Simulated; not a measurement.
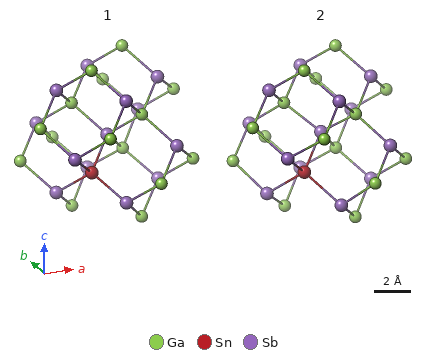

Two geometries of a defect cell of composition Ga₃₁SnSb₃₂, drawn at one scale. One is the start of a relaxation, the other its converged end. Style: ball-and-stick. Shown: the atoms within 5.8 Å of the atom that moves most (axes of the cell of the calculation (origin shifted)), from a free direction.

The calculation used DFT, PBEsol, PAW, plane waves. Set-up: plane-wave cutoff 420 eV; k-point mesh 1 × 1 × 1; mesh shifted by (0.25, 0.25, 0.25); collinear spin; atoms relaxed in a fixed cell; force threshold 0.03 eV/Å; at most 80 steps.

> Which one is relaxed?

Structure 2 is the relaxed one. After 3 geometry steps the energy has fallen by 0.939 eV per cell of the calculation. Largest force component: 1.3 eV/Å at the start, 0.0096 eV/Å at the end. A Sb atom moves most: 0.19 Å roughly along [1 1 1]. By element the largest moves are Sb 0.19 Å, Ga 0.08 Å, Sn 0.05 Å. The cell doesn't change. Near-neighbour distances that change, for instance: Sb–Sn 2.589 → 2.806 Å, Sb–Sn 2.635 → 2.806 Å, Sb–Sn 2.657 → 2.817 Å, Ga–Sb 2.696 → 2.649 Å. Bond angles that change, for instance: Ga–Sb–Sn 110.5° → 105.7°, Sb–Ga–Sb 109.4° → 104.6°, Ga–Sb–Ga 109.3° → 113.1°. The run took 16 s on 1 × NVIDIA GB300 Max-Q with 8 threads of Arm Neoverse-V2, peak memory 2.6 GiB.
